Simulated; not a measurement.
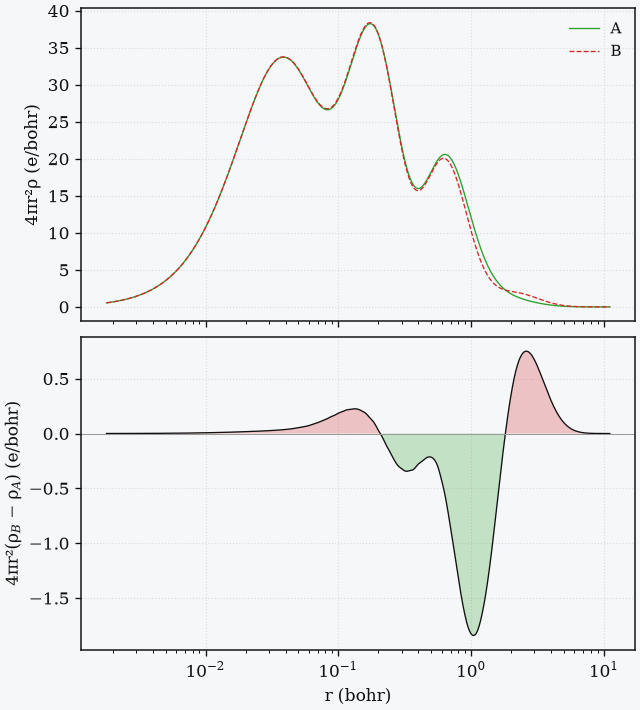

The neutral nickel atom was computed in two configurations: [Ar] 3d6 4s1 4p3 (high spin); [Ar] 3d9 4s1 (high spin). The calculation used the in-house radial solver at this level: non-relativistic Kohn-Sham, SCAN, spin-polarised, spherical densities, point nucleus.

The plot shows both radial densities and the radial density of run B less that of run A; on the logarithmic r axis, areas aren't charges.

### Assign A and B and describe the change of the density.

A is [Ar] 3d9 4s1 (high spin); B is [Ar] 3d6 4s1 4p3 (high spin). B holds 1.5 electrons more than A where the difference is positive (most at r = 2.6 bohr) and 1.5 electrons fewer where it is negative (most at r = 1.0 bohr), with no net change. The energy of B less that of A is 26.5 eV.

Cost: of two timed runs behind this, the shorter took 0.22 s of wall time and the longer 0.45 s, on one thread (processor not recorded).
